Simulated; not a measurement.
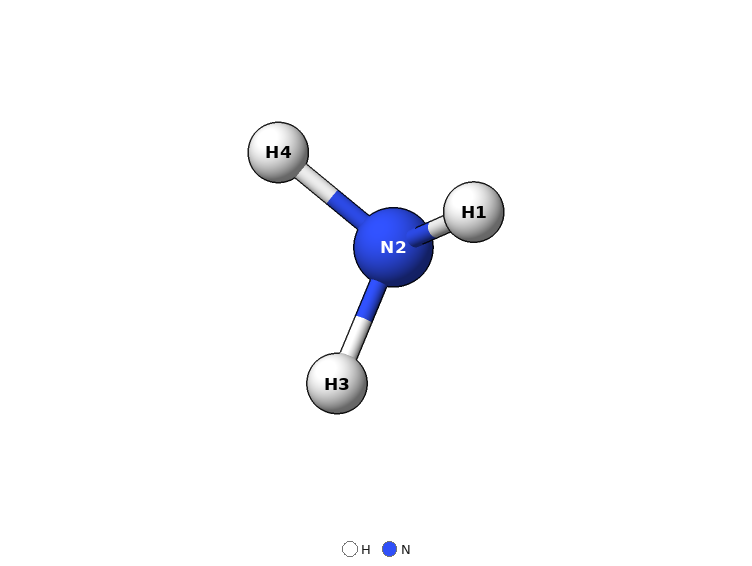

Sticks follow a distance rule. Harmonic vibrations computed with RKS PBE0-D4/def2-TZVP at a stationary point of the same level.

Question: Minimum or transition state?

Answer: A minimum: no imaginary frequency, and the lowest mode lies at 1031 cm⁻¹.

Question: How many vibrational modes are there, and where do they lie?

Answer: 6 modes: 1031, 1670, 1670, 3502, 3631, 3632 cm⁻¹.

The PBE0-D4/def2-TZVP vibrational analysis behind this (4 atoms in its input) needed 1.5 s of wall time on 8 threads of Arm Neoverse V2. The host was shared, and the program was a development build.
